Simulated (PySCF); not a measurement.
# NMR shielding calculation, with input and output: Si₂AsN₂H₈Cl

Si₂AsN₂H₈Cl, SMILES Cl[SiH]1N[SiH2]N1.[AsH3], computed with GIAO PBE0/pcSseg-1 NMR shielding, non-relativistic, gas phase (PySCF 2.14.0).

The geometry comes from this level: GFN2-xTB, rigid scan. Figures and captions count atoms from 1; the log counts them from 0 in places.

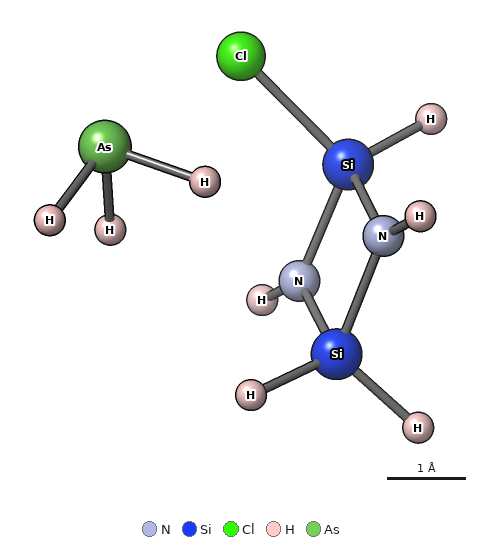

**Figure 1.** The input geometry (ball-and-stick view, seen at a tilt).

**The input**
```
{"job": {"kind": "nmr", "xc": "PBE0", "basis": "pcSseg-1", "pop": false}, "charge": 0, "multiplicity": 1, "parts": [{"atoms": "0-9", "charge": 0, "multiplicity": 1}, {"atoms": "10-13", "charge": 0, "multiplicity": 1}]}
N      0.592009    -0.073669     0.983819
Si     0.504964    -1.176200    -0.366568
N     -0.802192    -0.129074    -0.854768
Si    -0.726039     0.941160     0.504599
Cl    -0.202517     2.827033     0.052742
H      1.202461    -0.040638     1.777744
H      0.054069    -2.508305     0.016722
H      1.663360    -1.138761    -1.252200
H     -1.415008    -0.154444    -1.647262
H     -1.885487     0.972901     1.376874
As     1.746134     2.580885    -1.981900
H      2.280993     1.625421    -0.969284
H      2.748931     2.052883    -2.979125
H      0.775915     1.547768    -2.447769
```

The first line tells a small driver script what to run in PySCF; the rest is the geometry in Å.

Run on 1 CPU thread, shared host.

Launched with:
```bash
OMP_NUM_THREADS=1 python <driver script> task.json out
```

**Log**
```
coarse grid: 56488 points
cycle   1  E = -3388.2937916090  dE = -1.763e-01  |g| = 9.112e-01  |ddm| = 3.572e+00
cycle   2  E = -3388.2096581237  dE =  8.413e-02  |g| = 9.912e-01  |ddm| = 1.279e+00
cycle   3  E = -3388.3841069720  dE = -1.744e-01  |g| = 1.977e-01  |ddm| = 9.410e-01
cycle   4  E = -3388.3921129241  dE = -8.006e-03  |g| = 4.426e-02  |ddm| = 1.953e-01
cycle   5  E = -3388.3923881816  dE = -2.753e-04  |g| = 7.223e-03  |ddm| = 4.552e-02
cycle   6  E = -3388.3924004428  dE = -1.226e-05  |g| = 1.562e-03  |ddm| = 1.068e-02
cycle   7  E = -3388.3924009802  dE = -5.374e-07  |g| = 4.864e-04  |ddm| = 2.135e-03
final grid: 113632 points
cycle   8  E = -3388.3924372805  dE = -5.625e-08  |g| = 5.919e-04  |ddm| = 2.131e-03
cycle   9  E = -3388.3924372511  dE =  2.943e-08  |g| = 7.294e-04  |ddm| = 1.382e-03
cycle  10  E = -3388.3924373394  dE = -8.833e-08  |g| = 6.817e-05  |ddm| = 7.249e-04
cycle  11  E = -3388.3924373403  dE = -9.422e-10  |g| = 1.371e-05  |ddm| = 6.708e-05
```

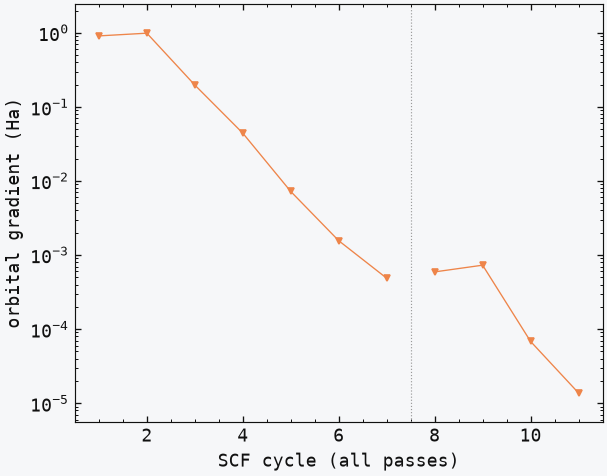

**Figure 2.** Convergence of the self-consistent field: orbital gradient against the SCF cycle. The dotted line marks the change from a coarse to the final integration grid. The first 7 cycles use a coarse grid, the final grid takes over at cycle 8, and the field converges after 11 cycles in all.

```
converged SCF energy = -3388.3924373403

GIAO shielding tensors (ppm)
atom      isotropic    diamagn.    paramagn.     s11        s22        s33       span
  0 N      231.494     324.357     -92.863    192.797    224.212    277.474     84.677
  1 Si     371.298     880.061    -508.763    347.912    369.452    396.529     48.617
  2 N      231.485     324.329     -92.845    193.351    226.017    275.087     81.737
  3 Si     368.827     879.104    -510.277    350.850    370.500    385.131     34.281
  4 Cl     784.343    1150.132    -365.789    717.535    747.822    887.672    170.137
  5 H       31.241      32.388      -1.147     24.246     25.512     43.965     19.719
  6 H       26.098      29.063      -2.965     22.497     23.259     32.539     10.042
  7 H       25.978      29.712      -3.734     21.675     25.669     30.590      8.916
  8 H       31.352      32.397      -1.046     24.500     25.889     43.666     19.166
  9 H       25.790      28.225      -2.435     20.777     23.596     32.997     12.220
 10 As    1949.241    2877.211    -927.970   1864.982   1950.448   2032.293    167.310
 11 H       29.330      29.530      -0.201     21.173     27.264     39.552     18.380
 12 H       29.404      28.955       0.449     21.871     22.310     44.030     22.160
 13 H       29.021      29.447      -0.426     20.453     26.938     39.672     19.219
```

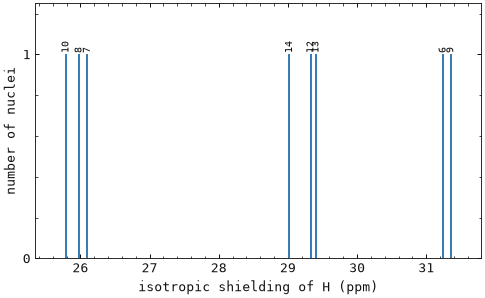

**Figure 3.** Isotropic shieldings of the hydrogen nuclei in this fixed geometry, labelled by atom number; shielding grows to the right, so chemical shift grows to the left. The least shielded is H10 (25.8 ppm), the most shielded H9 (31.4 ppm).

**Key numbers**

| quantity | value |
| --- | --- |
| outcome | converged |
| total energy | −3388.392437 hartree |
| HOMO | −7.18 eV |
| LUMO | −0.38 eV |
| dipole moment | 2.40 D |
| isotropic shielding, N | 231.5 ppm |
| isotropic shielding, Si | 368.8 to 371.3 ppm |
| isotropic shielding, Cl | 784.3 ppm |
| isotropic shielding, H | 25.8 to 31.4 ppm |
| isotropic shielding, As | 1949.2 ppm |
| wall time | 46 s |
| peak memory | 0.84 GiB |

**Remarks**

Spin–orbit coupling is left out, which matters for the heavy atoms.

Hardware: one thread of Arm Neoverse N1. The machine was shared with other jobs.
